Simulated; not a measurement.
# Geometry relaxation of C10H4F (part 3 of 3)

C10H4F (slab, 30 atoms in the cell); DFT PBE-D3(BJ), scalar-relativistic, plane waves, PAW, PAW set soft_1, no spin polarisation; cutoff 420 eV, 2×2×1 k-mesh, Fermi–Dirac smearing of 0.05 eV. The input holds or restrains some coordinates. It belongs to a series of runs on one base structure; here: start relaxed.

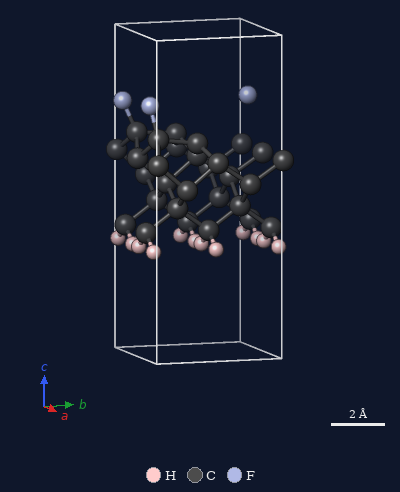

*The geometry at step 8 of the log (ball-and-stick view of the cell of the calculation, with the vacuum cut short, seen slightly off an axis).*

### Trajectory as extended XYZ, continued
```
30
Lattice="5.0487 0.0000 0.0000 0.0000 5.0487 0.0000 0.0000 0.0000 17.1647" Properties=species:S:1:pos:R:3:forces:R:3 step=4 energy=-6738.51807
H     2.1598    0.0000    1.0000   -8.9645  -0.0323   0.0940
H     0.3646    0.0000    1.0000    8.9965  -0.0424   0.0828
H     4.6842    0.0000    1.0000   -9.0035  -0.0435   0.0828
H     2.8890    0.0000    1.0000    8.9798  -0.0412   0.0922
H     2.1598    2.5244    1.0000   -8.9753   0.0458   0.1045
H     0.3646    2.5244    1.0000    8.9988   0.0523   0.0853
H     4.6842    2.5244    1.0000   -8.9984   0.0507   0.0885
H     2.8890    2.5244    1.0000    8.9889   0.0511   0.0957
C     1.2622    0.0000    1.6347   -0.0872  -0.2361   1.0781
C     3.7866    0.0000    1.6347    0.0819  -0.2465   1.0377
C     1.2622    2.5244    1.6347   -0.1011   0.2111   1.0931
C     3.7866    2.5244    1.6347    0.0547   0.2099   1.0818
C     1.2622    1.2622    2.5272   -0.0399   0.0583  -3.4642
C     3.7866    1.2622    2.5272   -0.0266  -0.0386  -3.6169
C     1.2622    3.7866    2.5272    0.0068   0.1646   1.1817
C     3.7866    3.7866    2.5272   -0.0282   0.1848   1.1879
C    -0.0045    1.2641    3.3354   -0.1056   0.0336   0.4000
C     2.5247    1.2642    3.3208   -0.0532   0.0022   0.4138
C    -0.0008    3.7943    3.5237   -0.0076   0.0367  -0.1418
C     2.5232    3.7921    3.5160   -0.0092   0.0645  -0.1626
C    -0.0029    0.0859    4.3810    0.0341  -0.3124  -0.2594
C     2.5196    0.0911    4.3618    0.0097  -0.2145  -0.5223
C     0.0049    2.4749    4.3727    0.0269   0.1085   0.2328
C     2.5228    2.4604    4.3470    0.0291   0.1541   0.2666
C     1.2563    0.5863    5.0337    0.0252  -0.9038   1.5018
C     3.7792    0.5702    5.0509   -0.7226  -0.7797   1.6057
C     1.2639    2.0079    5.0623    0.0156   0.5166  -0.5655
C     3.7890    1.9953    5.0288   -0.0564   0.8753  -0.5245
F     1.1229   -0.0249    7.0568   -1.2156  -0.2735  -1.0179
F     2.9693    0.3554    6.8914    2.1465   0.3445  -1.5336
30
Lattice="5.0487 0.0000 0.0000 0.0000 5.0487 0.0000 0.0000 0.0000 17.1647" Properties=species:S:1:pos:R:3:forces:R:3 step=5 energy=-6739.46750
H     2.1598    0.0000    1.0000   -8.9738  -0.0255   0.0996
H     0.3646    0.0000    1.0000    9.0095  -0.0379   0.0862
H     4.6842    0.0000    1.0000   -9.0097  -0.0367   0.0898
H     2.8890    0.0000    1.0000    8.9863  -0.0372   0.0989
H     2.1598    2.5244    1.0000   -8.9877   0.0392   0.1143
H     0.3646    2.5244    1.0000    9.0105   0.0508   0.0888
H     4.6842    2.5244    1.0000   -9.0063   0.0482   0.0938
H     2.8890    2.5244    1.0000    9.0023   0.0469   0.1029
C     1.2622    0.0000    1.6347   -0.1010  -0.2463   1.0702
C     3.7866    0.0000    1.6347    0.0916  -0.2565   1.0450
C     1.2622    2.5244    1.6347   -0.1229   0.2121   1.0887
C     3.7866    2.5244    1.6347    0.0622   0.2159   1.0721
C     1.2622    1.2622    2.5272   -0.1051   0.0680  -3.3617
C     3.7866    1.2622    2.5272   -0.0471   0.0164  -3.5008
C     1.2622    3.7866    2.5272   -0.0034   0.1642   1.1818
C     3.7866    3.7866    2.5272   -0.0293   0.1470   1.2044
C    -0.0064    1.2609    3.3394   -0.0982  -0.0847   0.5194
C     2.5233    1.2629    3.3217   -0.0973  -0.0738   0.4881
C    -0.0005    3.7941    3.5247    0.0034  -0.0050  -0.1649
C     2.5222    3.7936    3.5142   -0.0222   0.0024  -0.1874
C    -0.0040    0.0800    4.3851    0.1434  -0.2740  -0.5068
C     2.5192    0.0893    4.3559   -0.0410  -0.2128  -0.7371
C     0.0053    2.4762    4.3788   -0.0104   0.2279   0.2695
C     2.5221    2.4632    4.3515    0.0545   0.2558   0.2291
C     1.2574    0.5713    5.0449   -0.1123  -1.8803   2.6669
C     3.7756    0.5605    5.0555   -1.2041  -1.2230   3.0336
C     1.2640    2.0083    5.0677    0.0180   0.9879  -0.7038
C     3.7874    2.0054    5.0307   -0.0380   1.2274  -0.7229
F     1.1002   -0.1263    6.9126   -1.1485   0.2214  -2.2535
F     3.1237    0.3227    6.7834    2.7764   0.4622  -2.5019
30
Lattice="5.0487 0.0000 0.0000 0.0000 5.0487 0.0000 0.0000 0.0000 17.1647" Properties=species:S:1:pos:R:3:forces:R:3 step=6 energy=-6740.85077
H     2.1598    0.0000    1.0000   -8.9751  -0.0181   0.1023
H     0.3646    0.0000    1.0000    9.0115  -0.0389   0.0845
H     4.6842    0.0000    1.0000   -9.0057  -0.0303   0.0941
H     2.8890    0.0000    1.0000    8.9873  -0.0373   0.0982
H     2.1598    2.5244    1.0000   -8.9922   0.0357   0.1182
H     0.3646    2.5244    1.0000    9.0121   0.0487   0.0925
H     4.6842    2.5244    1.0000   -9.0064   0.0438   0.0999
H     2.8890    2.5244    1.0000    9.0068   0.0445   0.1044
C     1.2622    0.0000    1.6347   -0.1093  -0.2415   1.0673
C     3.7866    0.0000    1.6347    0.0868  -0.2507   1.0564
C     1.2622    2.5244    1.6347   -0.1199   0.1962   1.1090
C     3.7866    2.5244    1.6347    0.0549   0.2002   1.0919
C     1.2622    1.2622    2.5272   -0.1845   0.0372  -3.1660
C     3.7866    1.2622    2.5272   -0.0633   0.0085  -3.2814
C     1.2622    3.7866    2.5272   -0.0206   0.1812   1.1169
C     3.7866    3.7866    2.5272   -0.0262   0.1367   1.1569
C    -0.0080    1.2564    3.3471   -0.1060  -0.1083   0.4139
C     2.5209    1.2590    3.3270   -0.1283  -0.0675   0.4912
C     0.0000    3.7952    3.5220   -0.0054  -0.0341  -0.1356
C     2.5209    3.7948    3.5103   -0.0216  -0.0424  -0.1572
C    -0.0042    0.0758    4.3842    0.1581  -0.0972  -0.6403
C     2.5170    0.0859    4.3531    0.0551  -0.1577  -0.6023
C     0.0049    2.4838    4.3846   -0.0210   0.0867   0.0839
C     2.5210    2.4700    4.3546    0.0318   0.1619   0.1265
C     1.2554    0.5469    5.0720   -0.4156  -2.0405   3.1530
C     3.7729    0.5468    5.0759   -1.3246  -1.0632   3.7798
C     1.2630    2.0161    5.0677    0.0331   0.9042  -0.5615
C     3.7860    2.0229    5.0256   -0.0400   1.0846  -0.7168
F     1.0190   -0.1604    6.7620   -0.0125   0.8718  -3.0607
F     3.3082    0.3061    6.7179    2.1398   0.1861  -3.1184
30
Lattice="5.0487 0.0000 0.0000 0.0000 5.0487 0.0000 0.0000 0.0000 17.1647" Properties=species:S:1:pos:R:3:forces:R:3 step=7 energy=-6742.58329
H     2.1598    0.0000    1.0000   -8.9704  -0.0173   0.1031
H     0.3646    0.0000    1.0000    9.0040  -0.0370   0.0867
H     4.6842    0.0000    1.0000   -8.9944  -0.0293   0.0976
H     2.8890    0.0000    1.0000    8.9819  -0.0365   0.0996
H     2.1598    2.5244    1.0000   -8.9895   0.0321   0.1256
H     0.3646    2.5244    1.0000    9.0090   0.0437   0.0997
H     4.6842    2.5244    1.0000   -9.0003   0.0375   0.1107
H     2.8890    2.5244    1.0000    9.0075   0.0399   0.1092
C     1.2622    0.0000    1.6347   -0.1008  -0.2266   1.0981
C     3.7866    0.0000    1.6347    0.0724  -0.2349   1.0978
C     1.2622    2.5244    1.6347   -0.1181   0.1713   1.1840
C     3.7866    2.5244    1.6347    0.0274   0.1755   1.1663
C     1.2622    1.2622    2.5272   -0.2646  -0.0731  -2.7259
C     3.7866    1.2622    2.5272   -0.1484  -0.0923  -2.8150
C     1.2622    3.7866    2.5272   -0.0489   0.2189   1.2020
C     3.7866    3.7866    2.5272   -0.0486   0.1359   1.2379
C    -0.0106    1.2504    3.3593   -0.1345  -0.1757   0.4158
C     2.5175    1.2530    3.3410   -0.0956  -0.1443   0.5126
C    -0.0017    3.7954    3.5244   -0.0398  -0.1128  -0.1185
C     2.5195    3.7951    3.5134   -0.0468  -0.1208  -0.1307
C    -0.0137    0.0735    4.3957    0.1977   0.0049  -0.9614
C     2.5122    0.0815    4.3701   -0.0023  -0.1200  -0.9842
C     0.0010    2.4837    4.3935   -0.0220  -0.0447  -0.2334
C     2.5177    2.4714    4.3649   -0.0416   0.0241  -0.1245
C     1.2421    0.5128    5.1285   -0.5185  -1.7835   2.5371
C     3.7586    0.5266    5.1473   -1.1379  -0.3571   2.0496
C     1.2579    2.0199    5.0752    0.0247   1.0370  -0.3190
C     3.7800    2.0348    5.0315    0.0841   1.2360  -0.7895
F     1.0246   -0.1117    6.5838    0.6138   1.0271  -2.6811
F     3.4199    0.3065    6.5582    1.7001  -0.5787  -1.4480
30
Lattice="5.0487 0.0000 0.0000 0.0000 5.0487 0.0000 0.0000 0.0000 17.1647" Properties=species:S:1:pos:R:3:forces:R:3 step=8 energy=-6743.26572
H     2.1598    0.0000    1.0000   -8.9714  -0.0183   0.1029
H     0.3646    0.0000    1.0000    9.0005  -0.0302   0.0903
H     4.6842    0.0000    1.0000   -8.9878  -0.0279   0.1008
H     2.8890    0.0000    1.0000    8.9804  -0.0309   0.1026
H     2.1598    2.5244    1.0000   -8.9871   0.0284   0.1312
H     0.3646    2.5244    1.0000    9.0083   0.0361   0.1081
H     4.6842    2.5244    1.0000   -8.9999   0.0305   0.1177
H     2.8890    2.5244    1.0000    9.0115   0.0328   0.1129
C     1.2622    0.0000    1.6347   -0.0829  -0.1968   1.0798
C     3.7866    0.0000    1.6347    0.0568  -0.2044   1.1020
C     1.2622    2.5244    1.6347   -0.1080   0.1309   1.2028
C     3.7866    2.5244    1.6347    0.0065   0.1351   1.1776
C     1.2622    1.2622    2.5272   -0.3642  -0.1627  -2.4733
C     3.7866    1.2622    2.5272   -0.2629  -0.1396  -2.5083
C     1.2622    3.7866    2.5272   -0.0950   0.2402   0.9688
C     3.7866    3.7866    2.5272   -0.0805   0.0922   1.0062
C    -0.0131    1.2438    3.3707   -0.0310  -0.1121  -0.0510
C     2.5123    1.2464    3.3558    0.0138  -0.1041   0.0679
C    -0.0028    3.7956    3.5129   -0.0895  -0.0387  -0.1015
C     2.5162    3.7947    3.5028   -0.0004  -0.0596  -0.0761
C    -0.0216    0.0739    4.3789    0.0518   0.1333  -0.5108
C     2.5050    0.0775    4.3591   -0.0003  -0.0068  -0.1487
C    -0.0011    2.4900    4.3842    0.0215  -0.0845  -0.4031
C     2.5132    2.4804    4.3605   -0.0944  -0.0214  -0.3050
C     1.2274    0.4680    5.1896   -0.1672   0.3908  -2.1550
C     3.7407    0.5103    5.2021   -0.1098   0.6773  -2.0028
C     1.2535    2.0404    5.0658    0.0218   0.6952   0.1151
C     3.7764    2.0691    5.0082   -0.0543   0.2661   0.2070
F     1.0701   -0.0442    6.4095    0.5046  -0.5920   1.6725
F     3.5294    0.2487    6.4985    0.8093  -1.0581   1.2677
30
Lattice="5.0487 0.0000 0.0000 0.0000 5.0487 0.0000 0.0000 0.0000 17.1647" Properties=species:S:1:pos:R:3:forces:R:3 step=9 energy=-6743.58456
H     2.1598    0.0000    1.0000   -8.9881  -0.0160   0.1021
H     0.3646    0.0000    1.0000    9.0082  -0.0301   0.0921
H     4.6842    0.0000    1.0000   -8.9985  -0.0248   0.1024
H     2.8890    0.0000    1.0000    8.9920  -0.0290   0.1016
H     2.1598    2.5244    1.0000   -9.0080   0.0355   0.1209
H     0.3646    2.5244    1.0000    9.0173   0.0354   0.1144
H     4.6842    2.5244    1.0000   -9.0120   0.0340   0.1157
H     2.8890    2.5244    1.0000    9.0170   0.0356   0.1150
C     1.2622    0.0000    1.6347   -0.0456  -0.1988   0.9540
C     3.7866    0.0000    1.6347    0.0360  -0.2036   0.9670
C     1.2622    2.5244    1.6347   -0.0291   0.1291   1.0392
C     3.7866    2.5244    1.6347    0.0110   0.1325   1.0237
C     1.2622    1.2622    2.5272   -0.2665  -0.0048  -3.0695
C     3.7866    1.2622    2.5272   -0.2289  -0.0041  -3.1085
C     1.2622    3.7866    2.5272   -0.0553   0.1931   0.4600
C     3.7866    3.7866    2.5272   -0.0481   0.0976   0.5016
C    -0.0104    1.2495    3.3498    0.2327   0.0564  -0.1454
C     2.5164    1.2496    3.3435    0.0917   0.0024  -0.0666
C    -0.0017    3.7975    3.4879    0.0780   0.0573   0.0099
C     2.5202    3.7949    3.4839    0.0413   0.0439   0.0203
C    -0.0021    0.0800    4.3255   -0.0155   0.1583   0.2019
C     2.5210    0.0778    4.3235    0.0671   0.1552   0.3080
C     0.0056    2.4998    4.3528   -0.0015  -0.1646  -0.0109
C     2.5201    2.4894    4.3355    0.0541  -0.0707   0.1059
C     1.2562    0.4793    5.1277   -0.3700  -0.3307   0.3105
C     3.7807    0.5080    5.1322   -0.3147  -0.0470   0.4587
C     1.2644    2.0667    5.0411   -0.0419   0.0492   0.0489
C     3.7880    2.0818    4.9945   -0.1060  -0.1395   0.2318
F     1.1477   -0.0721    6.4044    0.5377   0.2628  -0.4095
F     3.6863    0.1304    6.4723    0.3457  -0.2144  -0.6954
30
Lattice="5.0487 0.0000 0.0000 0.0000 5.0487 0.0000 0.0000 0.0000 17.1647" Properties=species:S:1:pos:R:3:forces:R:3 step=10 energy=-6743.67722
H     2.1598    0.0000    1.0000   -8.9945  -0.0222   0.1049
H     0.3646    0.0000    1.0000    8.9977  -0.0294   0.1013
H     4.6842    0.0000    1.0000   -9.0002  -0.0268   0.1027
H     2.8890    0.0000    1.0000    8.9931  -0.0270   0.1039
H     2.1598    2.5244    1.0000   -9.0145   0.0335   0.1154
H     0.3646    2.5244    1.0000    9.0112   0.0315   0.1169
H     4.6842    2.5244    1.0000   -9.0159   0.0332   0.1130
H     2.8890    2.5244    1.0000    9.0116   0.0316   0.1170
C     1.2622    0.0000    1.6347   -0.0158  -0.1978   0.9999
C     3.7866    0.0000    1.6347    0.0212  -0.2006   1.0037
C     1.2622    2.5244    1.6347    0.0041   0.1347   1.0275
C     3.7866    2.5244    1.6347    0.0200   0.1381   1.0276
C     1.2622    1.2622    2.5272    0.0135   0.0530  -2.9703
C     3.7866    1.2622    2.5272    0.0392   0.0465  -2.9784
C     1.2622    3.7866    2.5272    0.1026   0.0041   0.5797
C     3.7866    3.7866    2.5272    0.1030  -0.0100   0.6022
C     0.0005    1.2507    3.3509    0.0359  -0.1361  -0.0778
C     2.5250    1.2498    3.3471    0.0166  -0.1343   0.0244
C     0.0074    3.7917    3.4901   -0.1230  -0.0227   0.0232
C     2.5284    3.7901    3.4892   -0.0289   0.0169   0.0148
C     0.0093    0.0748    4.3257   -0.1276  -0.0567  -0.1296
C     2.5312    0.0739    4.3269   -0.0222  -0.0321  -0.1849
C     0.0085    2.4794    4.3601   -0.0327   0.1442  -0.0247
C     2.5296    2.4770    4.3523   -0.0168   0.0849   0.0556
C     1.2683    0.4622    5.1266    0.0300   0.0201   0.1491
C     3.7951    0.4678    5.1308   -0.0823   0.0672   0.0793
C     1.2690    2.0575    5.0488    0.0172  -0.0430  -0.1157
C     3.7928    2.0572    5.0297   -0.0135  -0.0065   0.0330
F     1.2577   -0.0813    6.3918    0.0419   0.0889   0.0498
F     3.7849   -0.0334    6.4134    0.0293   0.0182  -0.0667
30
Lattice="5.0487 0.0000 0.0000 0.0000 5.0487 0.0000 0.0000 0.0000 17.1647" Properties=species:S:1:pos:R:3:forces:R:3 step=11 energy=-6743.68253
H     2.1598    0.0000    1.0000   -8.9953  -0.0256   0.1009
H     0.3646    0.0000    1.0000    8.9985  -0.0256   0.1006
H     4.6842    0.0000    1.0000   -8.9971  -0.0261   0.1013
H     2.8890    0.0000    1.0000    8.9953  -0.0259   0.1021
H     2.1598    2.5244    1.0000   -9.0142   0.0337   0.1180
H     0.3646    2.5244    1.0000    9.0162   0.0330   0.1168
H     4.6842    2.5244    1.0000   -9.0144   0.0331   0.1183
H     2.8890    2.5244    1.0000    9.0155   0.0341   0.1174
C     1.2622    0.0000    1.6347   -0.0050  -0.2102   0.9638
C     3.7866    0.0000    1.6347    0.0058  -0.2097   0.9629
C     1.2622    2.5244    1.6347   -0.0051   0.1351   1.0322
C     3.7866    2.5244    1.6347   -0.0033   0.1342   1.0290
C     1.2622    1.2622    2.5272   -0.0212   0.0275  -3.0419
C     3.7866    1.2622    2.5272   -0.0266   0.0291  -3.0502
C     1.2622    3.7866    2.5272   -0.0259   0.0620   0.5453
C     3.7866    3.7866    2.5272   -0.0246   0.0554   0.5417
C    -0.0010    1.2464    3.3456    0.0189   0.1000   0.0431
C     2.5238    1.2465    3.3462   -0.0003   0.1226  -0.0557
C    -0.0022    3.7947    3.4885    0.0590  -0.0041   0.0247
C     2.5237    3.7945    3.4875   -0.0175  -0.0174   0.0209
C    -0.0028    0.0775    4.3227    0.0496   0.0647   0.0753
C     2.5220    0.0784    4.3205    0.0479  -0.0027   0.1517
C    -0.0006    2.4906    4.3565   -0.0040  -0.1408  -0.0581
C     2.5237    2.4880    4.3533   -0.0168  -0.0656  -0.0466
C     1.2619    0.4780    5.1289   -0.0852  -0.0799  -0.0258
C     3.7839    0.4787    5.1294    0.0280  -0.0323  -0.0258
C     1.2617    2.0643    5.0326   -0.0110   0.0411   0.0067
C     3.7851    2.0668    5.0295    0.0213  -0.0244   0.0399
F     1.2599   -0.0321    6.4063    0.0186   0.0035  -0.0015
F     3.7842   -0.0226    6.4096   -0.0069  -0.0192  -0.0067
30
Lattice="5.0487 0.0000 0.0000 0.0000 5.0487 0.0000 0.0000 0.0000 17.1647" Properties=species:S:1:pos:R:3:forces:R:3 step=12 energy=-6743.68429
H     2.1598    0.0000    1.0000   -8.9961  -0.0259   0.1020
H     0.3646    0.0000    1.0000    8.9967  -0.0263   0.1019
H     4.6842    0.0000    1.0000   -8.9968  -0.0262   0.1019
H     2.8890    0.0000    1.0000    8.9960  -0.0261   0.1022
H     2.1598    2.5244    1.0000   -9.0139   0.0326   0.1169
H     0.3646    2.5244    1.0000    9.0140   0.0327   0.1168
H     4.6842    2.5244    1.0000   -9.0141   0.0328   0.1168
H     2.8890    2.5244    1.0000    9.0140   0.0326   0.1170
C     1.2622    0.0000    1.6347   -0.0011  -0.2065   0.9804
C     3.7866    0.0000    1.6347    0.0018  -0.2066   0.9803
C     1.2622    2.5244    1.6347   -0.0005   0.1364   1.0350
C     3.7866    2.5244    1.6347    0.0007   0.1366   1.0343
C     1.2622    1.2622    2.5272   -0.0001   0.0161  -3.0136
C     3.7866    1.2622    2.5272    0.0002   0.0171  -3.0157
C     1.2622    3.7866    2.5272    0.0018   0.0428   0.5803
C     3.7866    3.7866    2.5272    0.0010   0.0419   0.5800
C    -0.0001    1.2476    3.3473    0.0036   0.0019   0.0112
C     2.5244    1.2477    3.3471   -0.0005  -0.0062   0.0140
C     0.0000    3.7929    3.4896    0.0020  -0.0048  -0.0058
C     2.5245    3.7927    3.4896   -0.0015  -0.0031  -0.0091
C     0.0000    0.0763    4.3254    0.0043  -0.0095   0.0250
C     2.5245    0.0763    4.3258    0.0007  -0.0074   0.0074
C     0.0004    2.4839    4.3542   -0.0036   0.0101   0.0172
C     2.5246    2.4834    4.3532    0.0008   0.0152   0.0245
C     1.2624    0.4734    5.1323   -0.0002   0.0097  -0.0234
C     3.7868    0.4732    5.1327   -0.0035   0.0136  -0.0276
C     1.2626    2.0627    5.0347   -0.0044  -0.0121  -0.0179
C     3.7868    2.0627    5.0342   -0.0008  -0.0124  -0.0106
F     1.2625   -0.0334    6.4110   -0.0025  -0.0007  -0.0172
F     3.7867   -0.0333    6.4115    0.0019   0.0019  -0.0242
```

### Summary

- outcome: converged under the restraints of the input
- electrons treated: 102
- free energy: −6743.6843 eV
- Fermi energy: 1.496 eV
- final volume: 437.52 Å³
- largest force (length of the vector) at the end, held atoms and coordinates included: 9.015 eV/Å
- hardware: 1 thread of Arm Neoverse V1, 24 GiB of memory available, shared host
- wall time: 2.3 min
- peak memory: 0.63 GiB

Warnings of the run: the exchange-correlation potential is rough where the density is thin. The input asks for low accuracy. The k-point mesh may be coarse for a cell of this size, so the results may not be converged.
